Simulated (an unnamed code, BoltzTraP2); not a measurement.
# Strain and the band edges of Mg3SbP (invented, antiperovskite type)

What does a small strain do to the gap and valleys of Mg3SbP (invented, antiperovskite type)? The cell was relaxed beforehand at this level; its volume lies 14.0 % under that of the starting entry.

Method: DFT PBE, scalar-relativistic, plane waves, PAW, in the unnamed code.

## Step 1: The structure

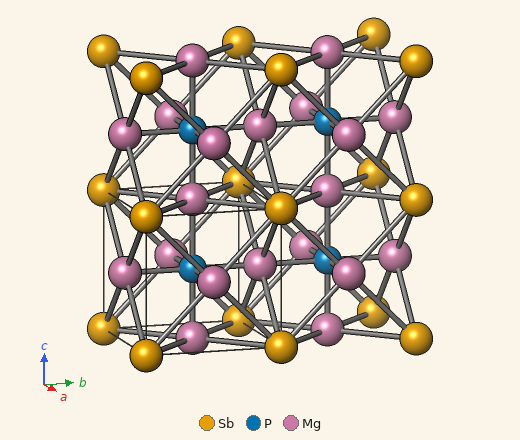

The cell as given, slightly off an axis (antimony orange, phosphorus blue, magnesium pink). 1×2×2 cells are drawn. Some periodic images of atoms are drawn too.

## Step 2: Tighter thresholds

The runs that follow take small differences, which need a base closer to rest than an ordinary relaxation gives.

Contents of input.yaml:

```yaml
crystal:
  lattice:
    - [4.8825498852, 0.0, 0.0]
    - [0.0, 4.8825498852, 0.0]
    - [0.0, 0.0, 4.8825498852]
  atoms:
    - { symbol: Sb, position: [0.0, 0.0, 0.0] }
    - { symbol: P, position: [0.5, 0.5, 0.5] }
    - { symbol: Mg, position: [0.5, 0.5, 0.0] }
    - { symbol: Mg, position: [0.5, 0.0, 0.5] }
    - { symbol: Mg, position: [0.0, 0.5, 0.5] }
kpoints:
  mp_grid: { grid: [8, 8, 8] }
hamiltonian:
  xc: pbe
scf:
  occupations: { method: gaussian, width: 0.01 }
output:
  forces: true
  stress: true
  eigenvalues: true
  write_density: true
  write_potential: true
  elf: true
  volumetric_format: npy
relax:
  adjacent_minimum: "off"
  f_tol: 0.001
  max_steps: 60
  cell: { stress_tol: 0.01 }
```

Started as:

```
> dft run input.yaml --threads 4 --pin off --max-ram 9216MiB --backend cpu --events-out ev --progress --plain --runs-dir out
```

Numbers of over 12 decimals in the logs are rounded to 6 here.

The log of the run:

```text
Engine: dft, x86_64-unknown-linux-gnu
Pseudopotentials: kind: paw
Pseudopotential: Sb, paw, valence charge 15, recommended cutoff 420 eV (normal), Sb.paw
Pseudopotential: P, paw, valence charge 5, recommended cutoff 420 eV (normal), P.paw
Pseudopotential: Mg, paw, valence charge 10, recommended cutoff 420 eV (normal), Mg.paw
Functional definition: PBE
  parameter kappa = 0.804
[...]
cell:  # Å, volume = 116.3965 Å³
    - [4.8825498852, 0.0, 0.0]
    - [0.0, 4.8825498852, 0.0]
    - [0.0, 0.0, 4.8825498852]
  atoms:
    - { symbol: Sb, position: [0.0, 0.0, 0.0] }
    - { symbol: P, position: [0.5, 0.5, 0.5] }
    - { symbol: Mg, position: [0.5, 0.5, 0.0] }
    - { symbol: Mg, position: [0.5, 0.0, 0.5] }
    - { symbol: Mg, position: [0.0, 0.5, 0.5] }
[key lines of the parts left out:]
SCF converged after 6 iterations
Free energy (F): -13013.369977 eV
Fermi energy:    6.983747 eV
P = ⅓ Tr σ = -0.0059 GPa (-0.059 kbar)
```

Wall time 2.5 s (4 threads of Intel Xeon 6975P-C (Granite Rapids), shared host); peak memory 0.52 GiB.

Little changed from the start: no atom moved by 0.005 Å and no cell edge by 0.1 %.

Numbers from this step:

```
free energy                         : -13013.3700 eV
pressure                            : -0.005885 GPa
energy per atom                     : -2602.6740 eV
volume per atom                     : 23.28 Å³
VBM k                               : 0, 0, 0
CBM k                               : 0, 0, 0
gap on the ground-state mesh        : 0.06797 eV
direct gap on the ground-state mesh : 0.06797 eV
```

## Step 3: Curvature at the band edges

The curvature is taken from levels at small steps around each extremum, in 13 directions and at two step lengths.

input.yaml, the sections that differ from step 2:

```yaml
scf:
  occupations: { method: gaussian, width: 0.01 }
  n_extra_bands: 11
output:
  eigenvalues: true
  eigenstates:
    kpoints:
      - [0.0, 0.0, 0.0]
      - [0.006216656, 0.0, 0.0]
      - [0.0, 0.006216656, 0.0]
      - [0.0, 0.0, 0.006216656]
      - [0.004395839, 0.004395839, 0.0]
      - [0.004395839, -0.004395839, 0.0]
      - [0.004395839, 0.0, 0.004395839]
      - [0.004395839, 0.0, -0.004395839]
      [... 204 more points cut here ...]
checkpoint:
  read: start.run
  write: ck
  compress: false
  write_wavefunctions: false
  write_every: 100000
# crystal, kpoints, hamiltonian: as in step 2
# relax: removed
```

The log of the run:

```text
Warning: checkpoint.read: basis.xc_grid differs: saved 2, current 1 (points along each axis for each point of the dense box; where the key is left out runs that use forces, runs that use the stress, dielectric runs by a finite field, finite-displacement phonons, runs of phonons.displacement_patterns under a GGA or a meta-GGA, phonons by method: dfpt, dielectric runs by the response, runs on support functions, runs on [...]
[...]
--- Band table (eV; the first three rows and the last of 35) ---
  k-point 0: bands = [... 21 lower, 3.1758, 6.9495, 6.9495, 6.9495, 7.0174, 7.0174, 7.7726, 11.1685, ... 7 higher]
  k-point 1: bands = [... 21 lower, 3.2255, 6.0684, 6.8175, 6.8175, 7.1110, 7.5294, 8.6154, 10.9306, ... 7 higher]
  k-point 2: bands = [... 21 lower, 3.3583, 5.0839, 6.4872, 6.4872, 7.3885, 8.5360, 9.7781, 10.4385, ... 7 higher]
  k-point 34: bands = [... 21 lower, 2.4369, 4.1302, 4.1302, 4.1302, 10.8221, 10.8221, 10.8221, 12.4985, ... 7 higher]
[key lines of the parts left out:]
SCF converged after 3 iterations
Free energy (F): -13013.369844 eV
Fermi energy:    6.983731 eV
```

Elapsed: 5.2 s, on 4 threads; peak memory 0.7 GiB; 20 s of CPU time.

Numbers from this step:

| Quantity | Value |
| --- | --- |
| free energy | -13013.3698 eV |
| gap | 0.0679 eV |
| gap on the ground-state mesh | 0.06794 eV |
| direct gap on the ground-state mesh | 0.06794 eV |
| least direct gap at the extrema | 0.0679 eV |

Principal masses from central differences at 0.008 and 0.03 1/Å; none where several bands meet, where no mass tensor could be fitted or where the gap at the point is too small for a parabola. Band extrema:

| band | point | k1 | k2 | k3 | valleys in the zone | degeneracy | E - E_VBM (eV) | direct gap there (eV) | m1 (m_e) | m2 (m_e) | m3 (m_e) | DOS mass of one valley (m_e) | conductivity mass (m_e) | non-parabolicity (1/eV) |
| --- | --- | --- | --- | --- | --- | --- | --- | --- | --- | --- | --- | --- | --- | --- |
| conduction | Γ | 0 | 0 | 0 | 1 | 2 | 0.0679 | 0.0679 | - | - | - | - | - | - |
| conduction | M | 0 | -0.5 | -0.5 | 3 | 1 | 0.4615 | 0.7462 | 0.171 | 0.171 | 0.202 | 0.181 | 0.18 | - |
| valence | Γ | 0 | 0 | 0 | 1 | 3 | 0 | 0.0679 | - | - | - | - | - | - |
| valence | M | 0 | -0.5 | -0.5 | 3 | 1 | -0.2848 | 0.7462 | 0.0716 | 0.601 | 0.601 | 0.296 | 0.174 | 1.7 |

The refined gap is 0.068 eV, within a few meV of the value on the ground-state mesh. The valence top is threefold here, which spin–orbit coupling would split.

## Step 4: Strained cell: uniform, +0.5 %

Uniform scaling of the cell gives the volume potentials and the stiffness against it.

The cell differs from the one that the last finished run ended in (a 4.883 → 4.907 Å, b 4.883 → 4.907 Å, c 4.883 → 4.907 Å).

Contents of input.yaml:

```yaml
crystal:
  lattice:
    - [4.9069626346, 0.0, 0.0]
    - [0.0, 4.9069626346, 0.0]
    - [0.0, 0.0, 4.9069626346]
  atoms:
    - { symbol: Sb, position: [0.0, 0.0, 0.0] }
    - { symbol: P, position: [0.5, 0.5, 0.5] }
    - { symbol: Mg, position: [0.5, 0.5, 0.0] }
    - { symbol: Mg, position: [0.5, 0.0, 0.5] }
    - { symbol: Mg, position: [0.0, 0.5, 0.5] }
kpoints:
  mp_grid: { grid: [6, 6, 6] }
hamiltonian:
  xc: pbe
scf:
  occupations: { method: gaussian, width: 0.01 }
  n_extra_bands: 9
output:
  forces: true
  stress: true
  eigenvalues: true
  eigenstates:
    kpoints:
      - [0.0, 0.0, 0.0]
      - [0.0, 0.5, 0.5]
      - [0.5, 0.0, 0.5]
      - [0.5, 0.5, 0.0]
      - [0.0, 0.0, 0.0]
  write_potential: true
  volumetric_format: npy
```

The log of the run:

```text
[...]
Crystal: 5 atoms, lattice volume = 118.151 Å³
Basis set: ecut = 420 eV, 2325 PW (Γ), exchange–correlation on 72×72×72 points (8 copies of the dense FFT grid, shifted against one another)
Bands: 34, of which v1, the nominal top of the filled ones, is band 25 counted from 1 (24 counted from 0)
Symmetry: 48 space group operations
[...]
k-points: 20 of 216
[...]
k-point 0: bands = [... 21 lower, 3.0613, 6.7991, 6.7991, 6.7991, 6.8624, 6.8624, 7.5382, 11.0231, ... 5 higher]
  k-point 1: bands = [... 21 lower, 3.1459, 5.5721, 6.5796, 6.5796, 7.0259, 7.6496, 8.7824, 10.6920, ... 5 higher]
  k-point 2: bands = [... 21 lower, 3.3452, 4.3981, 6.1142, 6.1142, 7.5023, 9.1383, 9.6029, 10.2983, ... 5 higher]
  k-point 19: bands = [... 21 lower, 2.3214, 4.0335, 4.0335, 4.0335, 10.6189, 10.6189, 10.6189, 12.2813, ... 5 higher]
[key lines of the parts left out:]
SCF converged after 6 iterations
Free energy (F): -13013.358861 eV
Fermi energy:    6.831018 eV
P = ⅓ Tr σ = -0.7639 GPa (-7.639 kbar)
```

Run time: 1.1 s. Hardware: 4 threads; peak memory 0.49 GiB; 3.5 s of CPU time.

From the run's Fermi level; bands 1 to 25 are filled. Levels at the listed points:

| k1 | k2 | k3 | band 23 (eV) | band 24 (eV) | band 25 (eV) | band 26 (eV) | band 27 (eV) | band 28 (eV) |
| --- | --- | --- | --- | --- | --- | --- | --- | --- |
| 0 | 0 | 0 | -0.032 | -0.032 | -0.032 | 0.0313 | 0.0313 | 0.7072 |
| 0 | 0.5 | 0.5 | -0.7802 | -0.7802 | -0.2981 | 0.3941 | 0.9261 | 1.997 |
| 0.5 | 0 | 0.5 | -0.7802 | -0.7802 | -0.2981 | 0.3941 | 0.9261 | 1.997 |
| 0.5 | 0.5 | 0 | -0.7802 | -0.7802 | -0.2981 | 0.3941 | 0.9261 | 1.997 |
| 0 | 0 | 0 | -0.032 | -0.032 | -0.032 | 0.0313 | 0.0313 | 0.7072 |

The pressure is -0.76 GPa.

The run ends at a pressure of -0.76 GPa.

## Step 5: Strained cell: uniform, -0.5 %

The opposite sign, so that central differences cancel the even orders.

The cell differs from the one that the last finished run ended in (a 4.907 → 4.858 Å, b 4.907 → 4.858 Å, c 4.907 → 4.858 Å).

Changes to input.yaml since step 4:

```diff
@@ -2,5 +2,5 @@
   lattice:
-    - [4.9069626346, 0.0, 0.0]
-    - [0.0, 4.9069626346, 0.0]
-    - [0.0, 0.0, 4.9069626346]
+    - [4.8581371358, 0.0, 0.0]
+    - [0.0, 4.8581371358, 0.0]
+    - [0.0, 0.0, 4.8581371358]
   atoms:
```

The log of the run:

```text
[...]
Crystal: 5 atoms, lattice volume = 114.659 Å³
Basis set: ecut = 420 eV, 2205 PW (Γ), exchange–correlation on 72×72×72 points (8 copies of the dense FFT grid, shifted against one another)
Bands: 34, of which v1, the nominal top of the filled ones, is band 25 counted from 1 (24 counted from 0)
Symmetry: 48 space group operations
[...]
k-points: 20 of 216
[...]
k-point 0: bands = [... 21 lower, 3.2893, 7.1108, 7.1108, 7.1108, 7.1739, 7.1739, 8.0148, 11.3144, ... 5 higher]
  k-point 1: bands = [... 21 lower, 3.3776, 5.8878, 6.8758, 6.8758, 7.3422, 7.9933, 9.2327, 11.0141, ... 5 higher]
  k-point 2: bands = [... 21 lower, 3.5865, 4.6768, 6.3815, 6.3815, 7.8359, 9.5200, 9.9393, 10.7620, ... 5 higher]
  k-point 19: bands = [... 21 lower, 2.5501, 4.2345, 4.2345, 4.2345, 11.0272, 11.0272, 11.0272, 12.7251, ... 5 higher]
[key lines of the parts left out:]
SCF converged after 6 iterations
Free energy (F): -13013.359068 eV
Fermi energy:    7.142615 eV
P = ⅓ Tr σ = 0.7849 GPa (7.849 kbar)
```

It took 1 s on 4 threads; peak memory 0.49 GiB.

From the run's Fermi level; bands 1 to 25 are filled. Levels at the listed points:

| k1 | k2 | k3 | band 23 (eV) | band 24 (eV) | band 25 (eV) | band 26 (eV) | band 27 (eV) | band 28 (eV) |
| --- | --- | --- | --- | --- | --- | --- | --- | --- |
| 0 | 0 | 0 | -0.0319 | -0.0319 | -0.0319 | 0.0312 | 0.0312 | 0.8722 |
| 0 | 0.5 | 0.5 | -0.8065 | -0.8065 | -0.3327 | 0.4556 | 0.9429 | 1.975 |
| 0.5 | 0 | 0.5 | -0.8065 | -0.8065 | -0.3327 | 0.4556 | 0.9429 | 1.975 |
| 0.5 | 0.5 | 0 | -0.8065 | -0.8065 | -0.3327 | 0.4556 | 0.9429 | 1.975 |
| 0 | 0 | 0 | -0.0319 | -0.0319 | -0.0319 | 0.0312 | 0.0312 | 0.8722 |

The pressure is 0.78 GPa.

The run ends at a pressure of 0.78 GPa.

## Step 6: Strained cell: along z, +0.5 %

A stretch along z lowers the symmetry: it can split degenerate edges and shift valleys on the z axis against those on x and y.

The cell differs from the one that the last finished run ended in (a 4.858 → 4.883 Å, b 4.858 → 4.883 Å, c 4.858 → 4.907 Å).

Changes to input.yaml since step 5:

```diff
@@ -2,5 +2,5 @@
   lattice:
-    - [4.8581371358, 0.0, 0.0]
-    - [0.0, 4.8581371358, 0.0]
-    - [0.0, 0.0, 4.8581371358]
+    - [4.8825498852, 0.0, 0.0]
+    - [0.0, 4.8825498852, 0.0]
+    - [0.0, 0.0, 4.9069626346]
   atoms:
```

The log of the run:

```text
[...]
Crystal: 5 atoms, lattice volume = 116.979 Å³
Basis set: ecut = 420 eV, 2309 PW (Γ), exchange–correlation on 72×72×72 points (8 copies of the dense FFT grid, shifted against one another)
Bands: 34, of which v1, the nominal top of the filled ones, is band 25 counted from 1 (24 counted from 0)
Symmetry: 16 space group operations
[...]
k-points: 40 of 216
[...]
k-point 0: bands = [... 21 lower, 3.1413, 6.8962, 6.9043, 6.9043, 6.9431, 6.9876, 7.6949, 11.1106, ... 5 higher]
  k-point 1: bands = [... 21 lower, 3.2259, 5.6757, 6.6789, 6.6789, 7.1515, 7.7383, 8.9249, 10.8095, ... 5 higher]
  k-point 2: bands = [... 21 lower, 3.4250, 4.4945, 6.2057, 6.2057, 7.6298, 9.2412, 9.7201, 10.4385, ... 5 higher]
  k-point 39: bands = [... 21 lower, 2.4112, 4.0990, 4.0990, 4.1013, 10.7311, 10.7646, 10.7646, 12.3929, ... 5 higher]
[key lines of the parts left out:]
SCF converged after 6 iterations
Free energy (F): -13013.362127 eV
Fermi energy:    6.924549 eV
P = ⅓ Tr σ = -0.2680 GPa (-2.680 kbar)
```

Elapsed: 1.6 s, on 4 threads; peak memory 0.51 GiB.

From the run's Fermi level; bands 1 to 25 are filled. Levels at the listed points:

| k1 | k2 | k3 | band 23 (eV) | band 24 (eV) | band 25 (eV) | band 26 (eV) | band 27 (eV) | band 28 (eV) |
| --- | --- | --- | --- | --- | --- | --- | --- | --- |
| 0 | 0 | 0 | -0.0283 | -0.0202 | -0.0202 | 0.0186 | 0.063 | 0.7703 |
| 0 | 0.5 | 0.5 | -0.7721 | -0.7713 | -0.2922 | 0.4342 | 0.9575 | 2.002 |
| 0.5 | 0 | 0.5 | -0.7721 | -0.7713 | -0.2922 | 0.4342 | 0.9575 | 2.002 |
| 0.5 | 0.5 | 0 | -0.7964 | -0.7964 | -0.3162 | 0.4025 | 0.907 | 1.979 |
| 0 | 0 | 0 | -0.0283 | -0.0202 | -0.0202 | 0.0186 | 0.063 | 0.7703 |

The run ends at a pressure of -0.27 GPa.

## Step 7: Strained cell: along z, -0.5 %

The same strain reversed: the difference of the two runs gives the linear term.

The cell differs from the one that the last finished run ended in (c 4.907 → 4.858 Å).

Changes to input.yaml since step 6:

```diff
@@ -4,3 +4,3 @@
     - [0.0, 4.8825498852, 0.0]
-    - [0.0, 0.0, 4.9069626346]
+    - [0.0, 0.0, 4.8581371358]
   atoms:
```

The log of the run:

```text
[...]
Crystal: 5 atoms, lattice volume = 115.815 Å³
Basis set: ecut = 420 eV, 2293 PW (Γ), exchange–correlation on 72×72×72 points (8 copies of the dense FFT grid, shifted against one another)
Bands: 34, of which v1, the nominal top of the filled ones, is band 25 counted from 1 (24 counted from 0)
Symmetry: 16 space group operations
[...]
k-points: 40 of 216
[...]
k-point 0: bands = [... 21 lower, 3.2230, 7.0026, 7.0026, 7.0114, 7.0465, 7.0919, 7.8537, 11.1985, ... 5 higher]
  k-point 1: bands = [... 21 lower, 3.2952, 5.7822, 6.7739, 6.7739, 7.2145, 7.9032, 9.0855, 10.8945, ... 5 higher]
  k-point 2: bands = [... 21 lower, 3.5042, 4.5781, 6.2879, 6.2879, 7.7065, 9.4142, 9.8193, 10.6184, ... 5 higher]
  k-point 39: bands = [... 21 lower, 2.4801, 4.1651, 4.1676, 4.1676, 10.8785, 10.8785, 10.9117, 12.5579, ... 5 higher]
[key lines of the parts left out:]
SCF converged after 6 iterations
Free energy (F): -13013.362207 eV
Fermi energy:    7.028983 eV
P = ⅓ Tr σ = 0.2481 GPa (2.481 kbar)
```

Wall time 1.6 s (4 threads); peak memory 0.53 GiB.

From the run's Fermi level; bands 1 to 25 are filled. Levels at the listed points:

| k1 | k2 | k3 | band 23 (eV) | band 24 (eV) | band 25 (eV) | band 26 (eV) | band 27 (eV) | band 28 (eV) |
| --- | --- | --- | --- | --- | --- | --- | --- | --- |
| 0 | 0 | 0 | -0.0264 | -0.0264 | -0.0176 | 0.0175 | 0.0629 | 0.8247 |
| 0 | 0.5 | 0.5 | -0.7981 | -0.7971 | -0.3206 | 0.4328 | 0.9286 | 1.974 |
| 0.5 | 0 | 0.5 | -0.7981 | -0.7971 | -0.3206 | 0.4328 | 0.9286 | 1.974 |
| 0.5 | 0.5 | 0 | -0.7726 | -0.7726 | -0.2959 | 0.4652 | 0.9799 | 2.011 |
| 0 | 0 | 0 | -0.0264 | -0.0264 | -0.0176 | 0.0175 | 0.0629 | 0.8247 |

The run ends at a pressure of 0.25 GPa.

## Step 8: Strained cell: shear along [111], +0.5 %

A shear along [111] gives the trigonal potential and C44.

The cell differs from the one that the last finished run ended in (c 4.858 → 4.883 Å, α 90.0 → 89.4°, β 90.0 → 89.4°, γ 90.0 → 89.4°).

Changes to input.yaml since step 7:

```diff
@@ -2,5 +2,5 @@
   lattice:
-    - [4.8825498852, 0.0, 0.0]
-    - [0.0, 4.8825498852, 0.0]
-    - [0.0, 0.0, 4.8581371358]
+    - [4.8825498852, 0.0244127494, 0.0244127494]
+    - [0.0244127494, 4.8825498852, 0.0244127494]
+    - [0.0244127494, 0.0244127494, 4.8825498852]
   atoms:
```

The log of the run:

```text
[...]
Crystal: 5 atoms, lattice volume = 116.388 Å³
Basis set: ecut = 420 eV, 2295 PW (Γ), exchange–correlation on 72×72×72 points (8 copies of the dense FFT grid, shifted against one another)
Bands: 34, of which v1, the nominal top of the filled ones, is band 25 counted from 1 (24 counted from 0)
Symmetry: 12 space group operations
[...]
k-points: 32 of 216
[...]
k-point 0: bands = [... 21 lower, 3.1798, 6.9163, 6.9722, 6.9722, 7.0182, 7.0182, 7.7718, 11.1664, ... 5 higher]
  k-point 1: bands = [... 21 lower, 3.2678, 5.7284, 6.7213, 6.7312, 7.1852, 7.8211, 9.0023, 10.8103, ... 5 higher]
  k-point 2: bands = [... 21 lower, 3.4767, 4.5368, 6.2311, 6.2614, 7.6710, 9.3272, 9.7719, 10.5200, ... 5 higher]
  k-point 31: bands = [... 21 lower, 2.4638, 4.1131, 4.1438, 4.1438, 10.7126, 10.8776, 10.8776, 12.3857, ... 5 higher]
[key lines of the parts left out:]
SCF converged after 6 iterations
Free energy (F): -13013.360930 eV
Fermi energy:    6.995200 eV
P = ⅓ Tr σ = -0.0049 GPa (-0.049 kbar)
```

It took 1.4 s on 4 threads; peak memory 0.51 GiB.

From the run's Fermi level; bands 1 to 25 are filled. Levels at the listed points:

| k1 | k2 | k3 | band 23 (eV) | band 24 (eV) | band 25 (eV) | band 26 (eV) | band 27 (eV) | band 28 (eV) |
| --- | --- | --- | --- | --- | --- | --- | --- | --- |
| 0 | 0 | 0 | -0.0789 | -0.023 | -0.023 | 0.023 | 0.023 | 0.7766 |
| 0 | 0.5 | 0.5 | -0.8219 | -0.7825 | -0.3226 | 0.4102 | 0.9238 | 1.96 |
| 0.5 | 0 | 0.5 | -0.8219 | -0.7825 | -0.3226 | 0.4102 | 0.9238 | 1.96 |
| 0.5 | 0.5 | 0 | -0.8219 | -0.7825 | -0.3226 | 0.4102 | 0.9238 | 1.96 |
| 0 | 0 | 0 | -0.0789 | -0.023 | -0.023 | 0.023 | 0.023 | 0.7766 |

The run ends at a pressure of 0.00 GPa.

[end of part 1 of 2]

[Launcher and loader lines and one remark on files are left out of these logs.]

[Logs are printed without paths, hosts, clocks, repeated set-up lines and the standing remarks that a program may print on its own settings, such as how far it seeks lower states.]

[Hosts, paths, dates, database ids (printed as entryN), source tags and the programs' standing remarks are cut or masked in the printed files.]
